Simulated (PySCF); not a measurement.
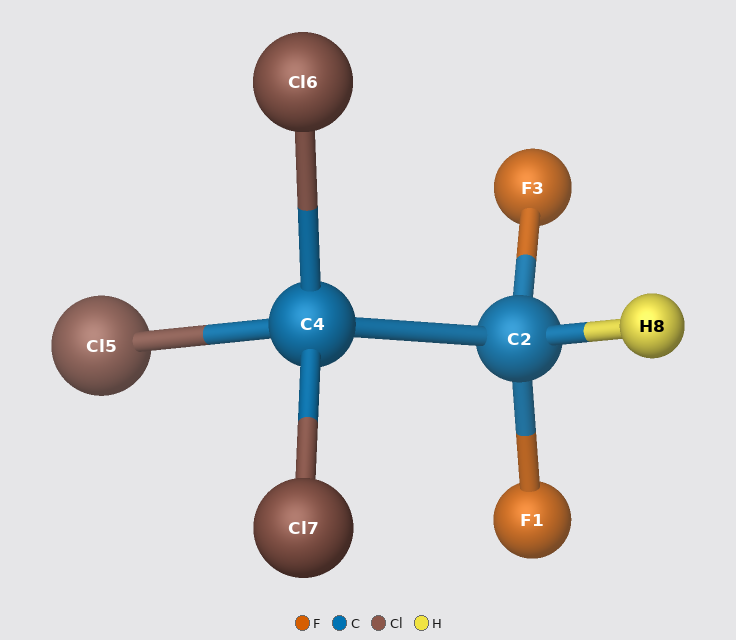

The geometry was computed by an optimisation with GFN2-xTB. No frequency run is at hand to confirm it as a minimum. Method: B3LYP/pcJ-1 indirect spin-spin coupling, non-relativistic, gas phase (PySCF 2.14.0). Isotopes: 13C, 19F, 1H.

Give the spin–spin coupling constants of these pairs, with the number of bonds between them: F1/C2, C2/H8, C2/C4, C2/F3, F1/C4, F1/H8, F1/F3, F3/C4, F3/H8, C4/H8.

```
  pair  bonds apart  J (Hz)
F1, C2            1  −318.2
C2, H8            1   203.0
C2, C4            1    62.7
C2, F3            1  −318.4
F1, C4            2    25.5
F1, H8            2    60.5
F1, F3            2   234.0
F3, C4            2    25.5
F3, H8            2    60.6
C4, H8            2    14.6
```

Density functionals are unreliable for couplings to fluorine, so those rows may be far off.

The B3LYP/pcJ-1 indirect spin-spin coupling run behind this (8 atoms in its input) took 66 s (wall time) on one thread (processor not recorded).
